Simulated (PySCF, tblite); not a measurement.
# C3H7F3O3S2, a complex of two parts: infrared bands, interaction energy, NMR shifts and electronic excitations

Aim: the infrared bands, interaction energy, NMR shifts and electronic excitations of `O=S(=O)(O)C(F)(F)F` with `CSC`.

Programs: tblite 0.8.0 and PySCF 2.14.0. All values are calculated, for the isolated system unless a continuum is named. Atoms count from 0, parts from 1.

### 1 Starting point

18 atoms, charge 0, multiplicity 1; geometry: rigid parts in contact. Parts: 1 = atoms 0–8, `O=S(=O)(O)C(F)(F)F`, charge 0; 2 = atoms 9–17, `CSC`, charge 0.

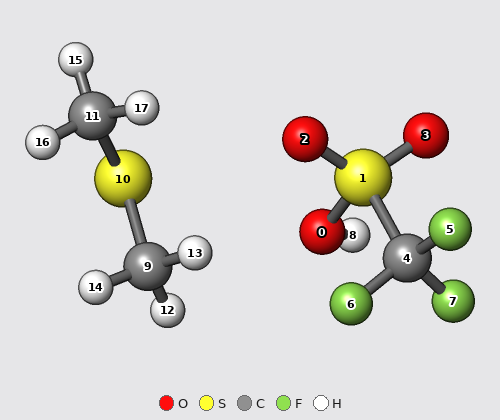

The starting geometry (oxygen red, sulfur yellow, carbon grey, fluorine green, hydrogen white), atoms numbered.

### 2 Bringing the parts together with GFN2-xTB

The job: settings as JSON, then the geometry in Å.

```
{"job": {"kind": "dock", "xc": "GFN2-xTB", "basis": "xTB"}, "charge": 0, "multiplicity": 1, "parts": [{"atoms": "0-8", "charge": 0, "multiplicity": 1}, {"atoms": "9-17", "charge": 0, "multiplicity": 1}]}
O      1.454985    -0.468505    -0.633678
S      0.551194     0.666207    -0.000212
O      0.412998     1.735050    -0.911058
O      0.950957     0.880916     1.344743
C     -1.055122    -0.285723     0.031745
F     -2.019742     0.418622     0.597810
F     -1.415266    -0.619459    -1.195558
F     -0.854724    -1.394973     0.737649
H      1.974720    -0.932136     0.028559
C      3.509333    -1.026014    -3.184387
S      4.969055     0.012806    -2.896486
C      4.272029     1.607772    -3.408510
H      3.783591    -2.039819    -2.913429
H      2.690023    -0.682252    -2.558747
H      3.233926    -0.982562    -4.234731
H      5.054556     2.348947    -3.287794
H      3.968027     1.553600    -4.450366
H      3.424787     1.854301    -2.774325
```

Method: GFN2-xTB search for minima from random contacts, gas phase.

Started as:

```bash
OMP_NUM_THREADS=1 python cluster_run.py task.json out
```

One launch serves the whole session: the jobs run in the order shown.

Standard output:

```text
step      E/eV     max force
  0   -1166.06442    0.209
  1   -1166.06468    0.192
  2   -1166.06505    0.055
  3   -1166.06532    0.059
  4   -1166.06559    0.092
  5   -1166.06582    0.069
  6   -1166.06605    0.044
  7   -1166.06635    0.065
  8   -1166.06680    0.120
  9   -1166.06735    0.134
 10   -1166.06792    0.093
 11   -1166.06843    0.077
 12   -1166.06892    0.073
 13   -1166.06939    0.102
 14   -1166.06992    0.100
 15   -1166.07061    0.072
 16   -1166.07162    0.089
 17   -1166.07300    0.121
 18   -1166.07457    0.149
 19   -1166.07607    0.115
 20   -1166.07732    0.103
 21   -1166.07854    0.124
 22   -1166.08023    0.126
 23   -1166.08216    0.144
 24   -1166.08381    0.108
 25   -1166.08357    0.224
 26   -1166.08615    0.093
 27   -1166.08726    0.094
 28   -1166.08993    0.091
 29   -1166.09091    0.087
 30   -1166.09262    0.119
 31   -1166.09484    0.177
 32   -1166.09767    0.183
 33   -1166.09905    0.131
 34   -1166.10023    0.119
 35   -1166.10126    0.068
 36   -1166.10207    0.057
 37   -1166.10357    0.063
 38   -1166.10508    0.078
 39   -1166.10709    0.112
 40   -1166.10883    0.107
 41   -1166.11191    0.130
 42   -1166.11499    0.155
 43   -1166.11967    0.208
 44   -1166.11786    0.246
 45   -1166.12635    0.170
 46   -1166.13001    0.173
 47   -1166.13557    0.159
 48   -1166.13703    0.127
 49   -1166.13927    0.119
 50   -1166.14090    0.124
 51   -1166.14321    0.108
 52   -1166.14546    0.111
 53   -1166.14750    0.099
 54   -1166.14912    0.115
 55   -1166.15086    0.129
 56   -1166.15335    0.124
 57   -1166.15679    0.143
 58   -1166.16031    0.145
 59   -1166.16298    0.107
 60   -1166.16474    0.115
 61   -1166.16615    0.065
 62   -1166.16773    0.092
 63   -1166.16852    0.076
 64   -1166.16905    0.055
 65   -1166.16955    0.058
 66   -1166.17048    0.099
 67   -1166.17204    0.166
 68   -1166.17443    0.197
 69   -1166.17733    0.170
 70   -1166.18026    0.139
 71   -1166.18323    0.114
 72   -1166.18545    0.146
 73   -1166.18781    0.143
 74   -1166.18963    0.177
 75   -1166.19196    0.146
 76   -1166.19429    0.200
 77   -1166.19731    0.162
 78   -1166.20180    0.175
 79   -1166.20110    0.782
 80   -1166.20832    0.180
 81   -1166.21203    0.147
 82   -1166.21793    0.625
 83   -1166.22494    0.393
 84   -1166.24457    0.444
 85   -1166.26093    0.689
 86   -1166.27259    0.638
 87   -1166.28370    0.577
 88   -1166.29637    0.489
 89   -1166.30506    0.257
 90   -1166.31163    0.275
 91   -1166.31643    0.368
 92   -1166.32284    0.327
 93   -1166.32946    0.374
 94   -1166.33732    0.183
 95   -1166.34485    0.200
 96   -1166.34940    0.228
 97   -1166.35467    0.183
 98   -1166.35904    0.183
 99   -1166.36208    0.134
100   -1166.36439    0.137
101   -1166.36667    0.171
102   -1166.36873    0.102
103   -1166.37071    0.097
104   -1166.37292    0.085
105   -1166.37452    0.094
106   -1166.37687    0.101
107   -1166.37879    0.107
108   -1166.38111    0.123
109   -1166.38435    0.151
110   -1166.38959    0.187
111   -1166.39748    0.224
112   -1166.40713    0.215
113   -1166.41683    0.262
114   -1166.42515    0.210
115   -1166.43043    0.384
116   -1166.43602    0.171
117   -1166.43984    0.161
118   -1166.44288    0.098
119   -1166.44435    0.090
120   -1166.44571    0.060
121   -1166.44642    0.050
122   -1166.44703    0.047
123   -1166.44760    0.045
124   -1166.44810    0.050
125   -1166.44864    0.052
126   -1166.44921    0.053
127   -1166.44991    0.054
128   -1166.45075    0.066
129   -1166.45179    0.086
130   -1166.45298    0.101
131   -1166.45418    0.087
132   -1166.45527    0.075
133   -1166.45635    0.070
134   -1166.45734    0.066
135   -1166.45827    0.065
136   -1166.45909    0.072
137   -1166.45989    0.082
138   -1166.46078    0.077
139   -1166.46177    0.071
140   -1166.46276    0.067
141   -1166.46394    0.086
142   -1166.46522    0.096
143   -1166.46678    0.103
144   -1166.46822    0.089
145   -1166.46940    0.067
146   -1166.47002    0.077
147   -1166.47093    0.072
148   -1166.47173    0.080
149   -1166.47276    0.087
150   -1166.47375    0.084
151   -1166.47500    0.099
152   -1166.47636    0.085
153   -1166.47757    0.081
154   -1166.47844    0.065
155   -1166.47892    0.039
156   -1166.47924    0.030
157   -1166.47941    0.038
158   -1166.47956    0.036
159   -1166.47973    0.038
160   -1166.47996    0.042
161   -1166.48020    0.031
162   -1166.48040    0.033
163   -1166.48058    0.036
164   -1166.48075    0.037
165   -1166.48093    0.037
166   -1166.48108    0.029
167   -1166.48120    0.024
168   -1166.48130    0.021
169   -1166.48142    0.028
170   -1166.48153    0.034
171   -1166.48167    0.038
172   -1166.48180    0.033
173   -1166.48191    0.022
174   -1166.48200    0.022
175   -1166.48210    0.025
176   -1166.48224    0.033
177   -1166.48247    0.042
178   -1166.48278    0.043
179   -1166.48310    0.054
180   -1166.48341    0.032
181   -1166.48364    0.031
182   -1166.48385    0.030
183   -1166.48399    0.026
184   -1166.48413    0.021
185   -1166.48423    0.021
186   -1166.48430    0.017
187   -1166.48435    0.014

distinct minima (kcal/mol above the lowest): 0.00 1.66 8.36 8.53
binding energy -12.458 kcal/mol
```

Run time: 7.1 s. Hardware: 1 thread of Arm Neoverse V2, shared host.

The steps of the relaxation:

| step | energy from step 0 (eV) | largest force (eV/Å) |
| --- | --- | --- |
| 0 | 0.0000 | 0.2093 |
| 7 | -0.0019 | 0.0653 |
| 14 | -0.0055 | 0.0993 |
| 21 | -0.0141 | 0.1248 |
| 28 | -0.0255 | 0.0909 |
| 35 | -0.0368 | 0.0681 |
| 42 | -0.0506 | 0.1545 |
| 49 | -0.0748 | 0.1187 |
| 56 | -0.0889 | 0.1247 |
| 63 | -0.1041 | 0.0758 |
| 70 | -0.1158 | 0.1397 |
| 77 | -0.1329 | 0.1630 |
| 84 | -0.1802 | 0.4437 |
| 91 | -0.2520 | 0.3677 |
| 98 | -0.2946 | 0.1828 |
| 105 | -0.3101 | 0.0938 |
| 112 | -0.3427 | 0.2142 |
| 119 | -0.3799 | 0.0892 |
| 126 | -0.3848 | 0.0526 |
| 133 | -0.3919 | 0.0709 |
| 140 | -0.3983 | 0.0668 |
| 147 | -0.4065 | 0.0716 |
| 154 | -0.4140 | 0.0650 |
| 161 | -0.4158 | 0.0310 |
| 168 | -0.4169 | 0.0209 |
| 175 | -0.4177 | 0.0255 |
| 182 | -0.4194 | 0.0299 |
| 187 | -0.4199 | 0.0148 |

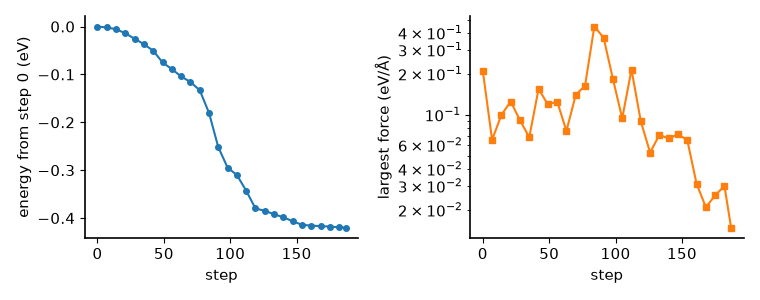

Energy and largest force along the relaxation.

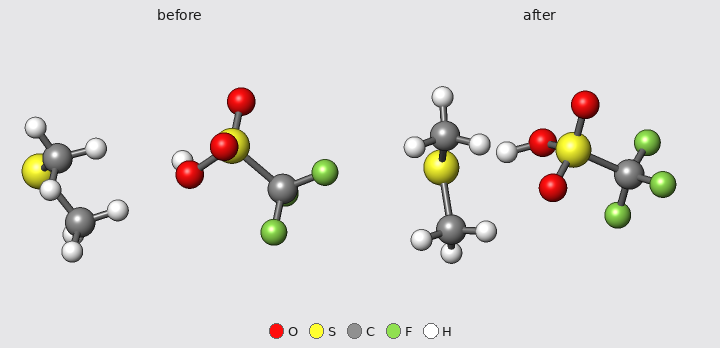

The geometry before (left) and after (right).

Distances of close pairs at the start and the end, largest changes first:

| bond | before (Å) | after (Å) | change (Å) |
| --- | --- | --- | --- |
| O0–H8 | 0.961 | 1.025 | +0.064 |
| O0–S1 | 1.583 | 1.549 | -0.034 |
| S1–O2 | 1.411 | 1.428 | +0.017 |
| S1–C4 | 1.867 | 1.857 | -0.010 |
| C4–F7 | 1.330 | 1.323 | -0.007 |
| C4–F6 | 1.322 | 1.328 | +0.006 |
| C9–S10 | 1.815 | 1.819 | +0.005 |
| C4–F5 | 1.322 | 1.326 | +0.004 |

Contacts between the parts in the structure taken on (a selection, picked against the atoms' radii; other short pairs can be missing):

| atoms | distance (Å) | kind (by distance and angle) | angle (°) |
| --- | --- | --- | --- |
| H8···S10 | 1.90 | hydrogen bond | 170 |
| H13···O2 | 2.23 | weak hydrogen bond | 142 |
| H17···O2 | 2.40 | weak hydrogen bond | 138 |

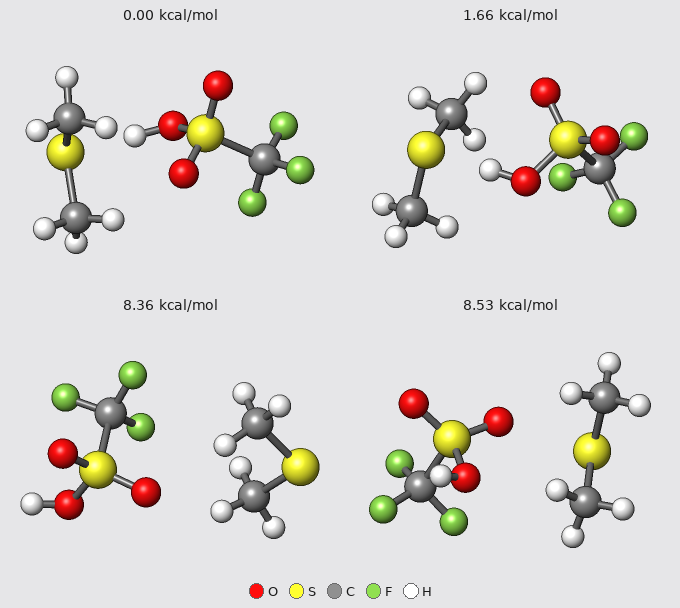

The minima found from 4 starts, with xTB energies counted from the lowest.

### 3 Infrared spectrum: GFN2-xTB

The job: settings as JSON, then the geometry in Å.

```
{"job": {"kind": "ir", "xc": "GFN2-xTB", "basis": "xTB"}, "charge": 0, "multiplicity": 1, "parts": [{"atoms": "0-8", "charge": 0, "multiplicity": 1}, {"atoms": "9-17", "charge": 0, "multiplicity": 1}]}
O      1.955615    -0.257535    -0.124074
S      0.834550     0.687694    -0.622767
O      0.749711     0.639582    -2.047472
O      0.874466     1.953520     0.014259
C     -0.607281    -0.268034     0.052862
F     -1.747890     0.336054    -0.250147
F     -0.605558    -1.480218    -0.488448
F     -0.516245    -0.384182     1.367504
H      2.719727    -0.413799    -0.789291
C      3.023663    -0.988205    -3.526575
S      4.056011    -0.411328    -2.144122
C      3.929135     1.381978    -2.415890
H      2.978917    -2.070205    -3.461454
H      2.032338    -0.553777    -3.433580
H      3.492193    -0.691845    -4.460225
H      4.445463     1.868975    -1.595311
H      4.409426     1.630914    -3.357644
H      2.881087     1.667189    -2.426401
```

With the program's defaults for keys left out, this is: GFN2-xTB harmonic vibrations, gas phase.

Standard output:

```text
mode    cm-1     km/mol
  1     -19.5      0.89
  2      32.2      0.28
  3      42.8      0.72
  4      82.8      1.12
  5      92.4      0.98
  6     110.2      3.07
  7     132.2      3.87
  8     136.3      4.68
  9     166.1      0.92
 10     202.6      9.00
 11     212.3     43.74
 12     265.2      1.98
 13     289.1     25.51
 14     298.9      9.68
 15     307.1     42.25
 16     428.1     44.11
 17     454.7     71.70
 18     478.9     14.95
 19     482.5     16.18
 20     521.3    294.86
 21     664.2     53.72
 22     684.2     26.96
 23     713.6      2.38
 24     742.2     21.89
 25     832.1    364.52
 26     902.3      1.37
 27     945.2      0.25
 28     980.5      4.29
 29     989.7     46.98
 30    1020.3     56.30
 31    1083.0    221.57
 32    1128.1    187.63
 33    1140.3    236.50
 34    1169.7    266.07
 35    1308.4    495.25
 36    1320.3     11.28
 37    1330.4     52.53
 38    1433.9      9.11
 39    1439.6      5.06
 40    1442.6     10.20
 41    1448.3      6.53
 42    2192.0   3216.50
 43    3035.5      1.12
 44    3036.5      9.14
 45    3044.9      0.10
 46    3046.3      1.55
 47    3065.5      0.66
 48    3068.5      3.11
```

Run time: 1.2 s. Hardware: 1 thread of Arm Neoverse V2, shared host.

The strongest bands and the atoms that carry them:

| cm⁻¹ | km/mol | atoms |
| --- | --- | --- |
| 521 | 294.9 | S1 46 %, O3 14 %, O2 14 % |
| 832 | 364.5 | O0 60 %, S1 26 % |
| 1140 | 236.5 | C4 71 %, F7 23 % |
| 1170 | 266.1 | O2 30 %, C4 23 %, S1 20 %, O3 17 % |
| 1308 | 495.2 | S1 38 %, O3 32 %, O2 17 % |
| 2192 | 3216.5 | H8 93 % |

Strongest bands of the parts alone (cm⁻¹, km/mol): part 1: 523 (421), 1185 (282), 1349 (569); part 2: 744 (18), 1008 (28), 3020 (25).

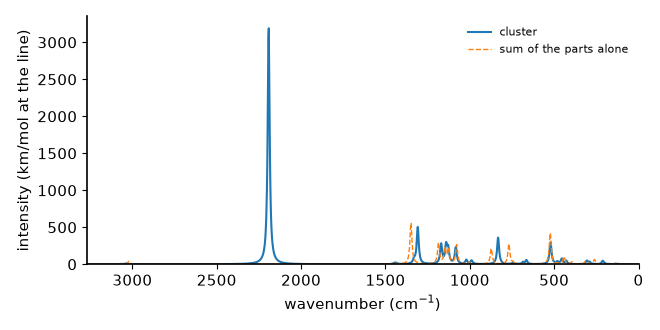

Infrared spectrum, unscaled, lines 14 cm⁻¹ wide, with the parts alone dashed.

On forming the cluster at 298.15 K and 1 atm (harmonic, kcal/mol): zero-point energy -0.07, all enthalpy terms beyond the electronic energy -0.53, −TΔS +12.94. 1 imaginary mode is left out of these sums, so they are rough.

(Continued in part 2 of 3.)
